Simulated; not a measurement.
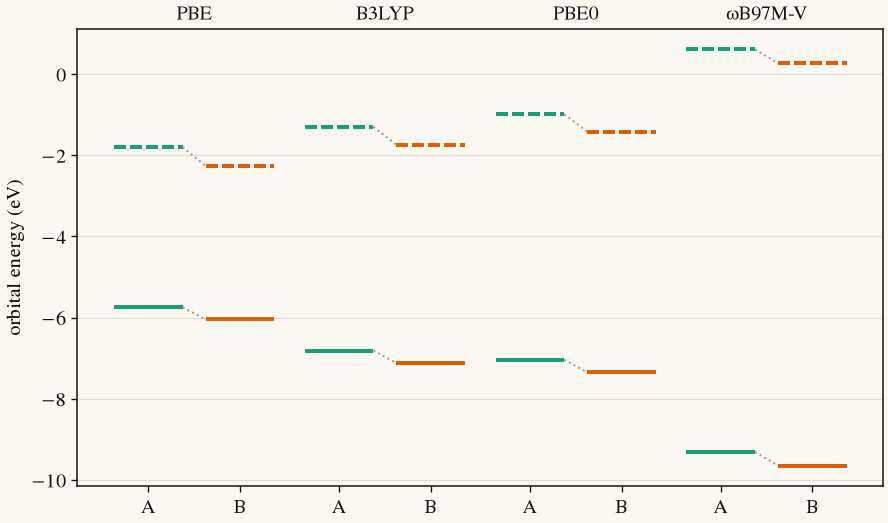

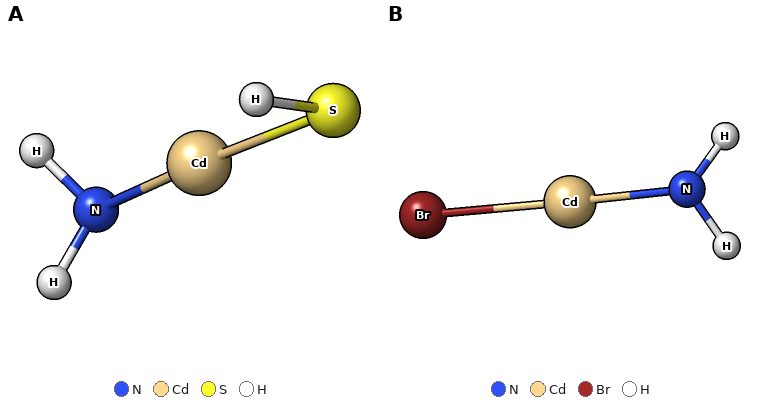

One change: A, CdNH₃S (SMILES [NH2][Cd][SH]), becomes B, CdNH₂Br (SMILES [NH2][Cd][Br]). SH on Cd is replaced by Br. HOMO (solid) and LUMO (dashed) computed in def2-TZVPP at PBE0-D4/def2-TZVP geometries, both minima by their frequencies, gas phase. Empty levels above zero depend strongly on the basis.

> What does the change do to HOMO and LUMO?

PBE: the HOMO falls by 0.29 eV, the LUMO falls by 0.46 eV, and the separation goes from 3.95 to 3.78 eV. B3LYP: the HOMO falls by 0.31 eV, the LUMO falls by 0.44 eV, and the separation goes from 5.51 to 5.38 eV. PBE0: the HOMO falls by 0.31 eV, the LUMO falls by 0.43 eV, and the separation goes from 6.05 to 5.93 eV. ωB97M-V: the HOMO falls by 0.33 eV, the LUMO falls by 0.34 eV, and the separation goes from 9.92 to 9.91 eV.

> Do the functionals agree on the effect?

They agree on the direction for both levels; the HOMO shift lies between −0.33 and −0.29 eV and the LUMO shift between −0.46 and −0.34 eV, while the separations themselves differ by up to 6.1 eV between functionals.

Known limits of this run: core potentials past krypton.
